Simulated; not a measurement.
```xyz
11

Ge    0.3054   -0.3316   -0.8952
Ge   -0.1944   -0.2731    3.3429
H    -1.5056    0.2878    2.7818
H    -0.4343   -0.8240    4.7606
H     0.8964    0.8026    3.3870
H    -0.3587    0.2873   -2.1232
F     0.3430    0.8800    0.3675
O    -0.7657   -1.6138   -0.3399
H    -0.4874   -1.9978    0.5006
H     1.7615   -0.7935   -1.0435
H     0.2841   -1.4477    2.4633
```

The calculation used an electronic-structure code, RKS PBE0/def2-SVP.

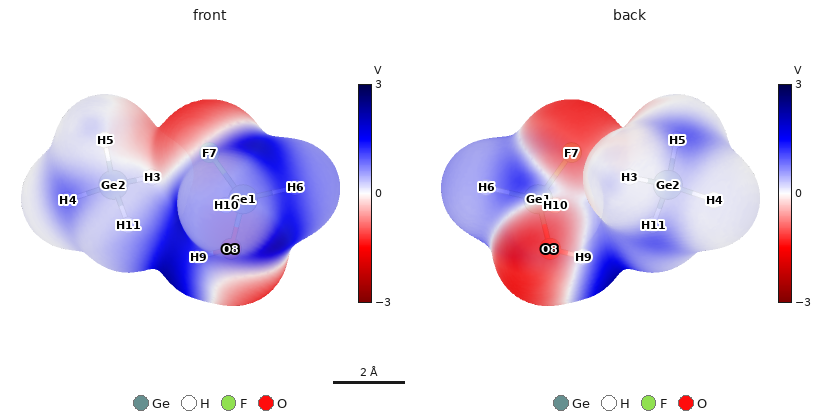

FGeH3O···GeH4. The molecular electrostatic potential painted on the density surface at 0.002 e/bohr³, seen from the front and from behind; red is negative and blue positive.

Where is the surface potential most negative and most positive?

Answer. The most negative region (about −1.4 V) lies over O8, the most positive (about +2.1 V) over H9. O8 is a likely acceptor of a hydrogen bond.

The PBE0/def2-SVP relaxation behind this (11 atoms in its input) took 43 s of wall time on 4 threads of Intel Xeon 6975P-C (Granite Rapids), with a peak memory of 0.38 GiB. The host was shared, so the time is rough. The program was a development build.
